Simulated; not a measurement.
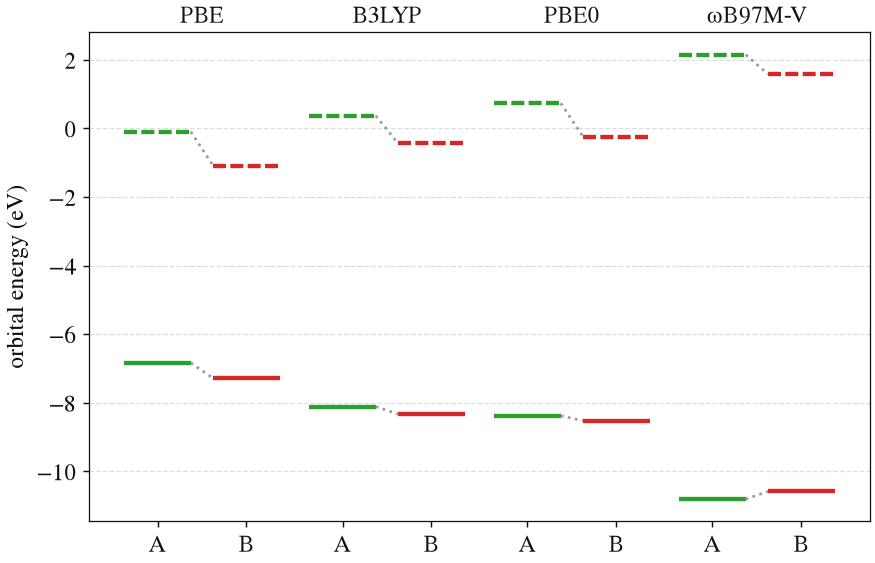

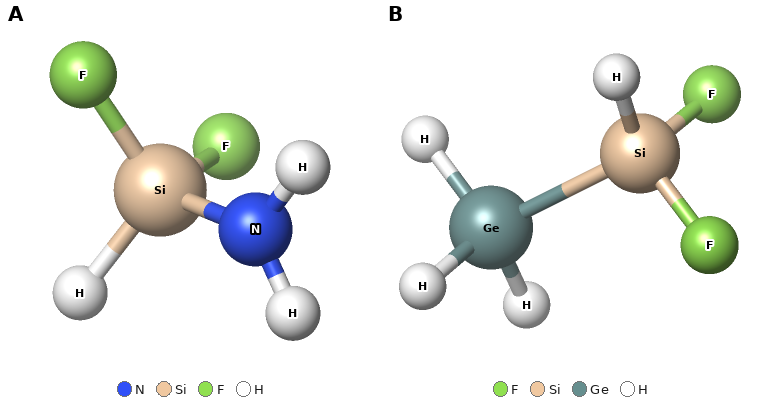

One change: A, SiNH₃F₂ (SMILES N[SiH](F)F), becomes B, GeSiH₄F₂ (SMILES F[SiH](F)[GeH3]). NH₂ on Si is replaced by GeH₃. HOMO (solid) and LUMO (dashed) computed in def2-TZVPP at PBE0-D4/def2-TZVP geometries, both minima by their frequencies, gas phase. Empty levels above zero depend strongly on the basis.

> What does the change do to HOMO and LUMO?

PBE: the HOMO falls by 0.45 eV, the LUMO falls by 0.99 eV, and the separation goes from 6.74 to 6.20 eV. B3LYP: the HOMO falls by 0.22 eV, the LUMO falls by 0.81 eV, and the separation goes from 8.48 to 7.89 eV. PBE0: the HOMO falls by 0.14 eV, the LUMO falls by 0.97 eV, and the separation goes from 9.12 to 8.28 eV. ωB97M-V: the HOMO rises by 0.23 eV, the LUMO falls by 0.57 eV, and the separation goes from 12.96 to 12.17 eV.

> Do the functionals agree on the effect?

Not on every direction; the HOMO shift lies between −0.45 and 0.23 eV and the LUMO shift between −0.99 and −0.57 eV, while the separations themselves differ by up to 6.2 eV between functionals.
